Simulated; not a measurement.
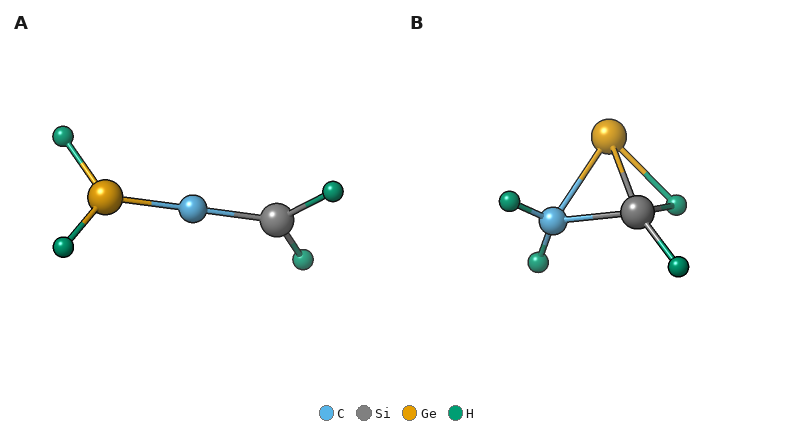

2 stationary structures of one formula. Geometries: PBE0-D4/def2-TZVP. Electronic energies: RHF-CCSD(T) (frozen core)/def2-TZVPP, without zero-point energy. No frequency run is at hand to confirm each as a minimum. Each is one conformer, not always the lowest.

Question: Which structure is the most stable?

Answer: B is lowest (C1); A lies 1.220 eV above it.

Give E(B) − E(A) in eV at these levels too: B3LYP-D4/def2-TZVPP; RHF-CCSD(T) (frozen core)/def2-TZVPP; PBE-D4/def2-TZVPP; r2SCAN-D4/def2-TZVPP; ωB97M-V/def2-TZVPP; PBE0-D4/def2-TZVPP; PBE0-D4/def2-TZVP.

```json
{"level": "B3LYP-D4/def2-TZVPP", "E(B) − E(A) (eV)": "−1.364"}
{"level": "RHF-CCSD(T) (frozen core)/def2-TZVPP", "E(B) − E(A) (eV)": "−1.220"}
{"level": "PBE-D4/def2-TZVPP", "E(B) − E(A) (eV)": "−1.583"}
{"level": "r2SCAN-D4/def2-TZVPP", "E(B) − E(A) (eV)": "−1.429"}
{"level": "ωB97M-V/def2-TZVPP", "E(B) − E(A) (eV)": "−1.484"}
{"level": "PBE0-D4/def2-TZVPP", "E(B) − E(A) (eV)": "−1.595"}
{"level": "PBE0-D4/def2-TZVP", "E(B) − E(A) (eV)": "−1.583"}
```

Cost: 14 timed runs behind this (inputs of 7 atoms) took 2.1 to 53 s of wall time each (median 5.3 s), on 2 threads of Arm Neoverse V2. For example: PBE-D4/def2-TZVPP (2 runs), 2.1 to 2.5 s each; CCSD(T)/def2-TZVPP (2 runs), 52 to 53 s each. The times give a sense of scale, and aren't a controlled comparison. The hosts were shared, and the program was a development build.
